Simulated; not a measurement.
# Emission and its phonon sideband

A model of a colour centre with displaced harmonic modes; the modes are chosen for illustration and stand for no material. The left panel shows six vibrations and how strongly an electronic transition excites each, the right one the spectrum that follows, at 0 K and 600 K. The transition without any vibration lies at 1.522 eV (dashed).

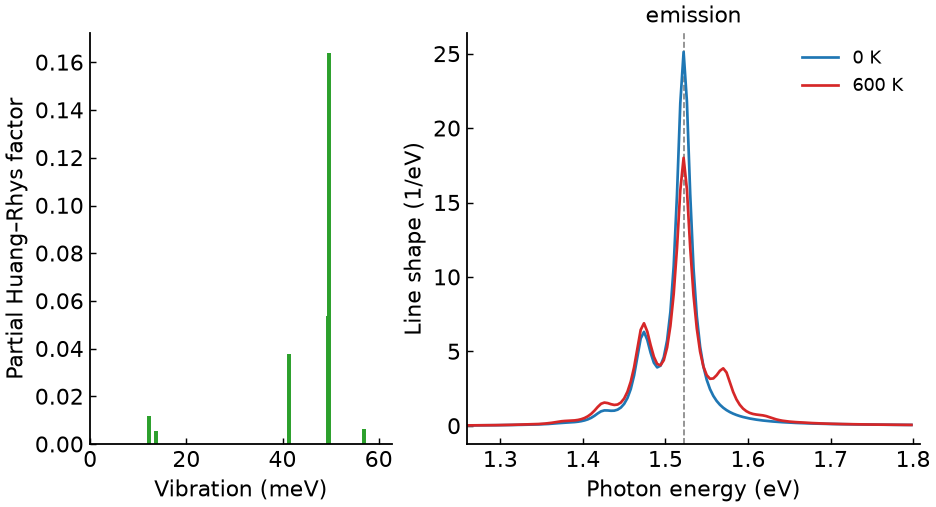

The Huang–Rhys factors add up to 0.28, the mean number of quanta that the transition leaves behind at low temperature. The mode at 49.6 meV carries the largest part of the relaxation energy, which is 0.01 eV in all. At absolute zero the zero-phonon line has a share exp(−0.28) = 0.76 of the line shape, before the factor of the photon energy that emission and absorption add; the rest makes the sideband. Between 0 K and 600 K the highest point of the emission moves by 0 meV.

Values given without a source come from calculations.

Cost of the run (sum-sidebands (post-processing)): 0.37 s of wall time on 1 thread of Arm Neoverse N1, shared host.
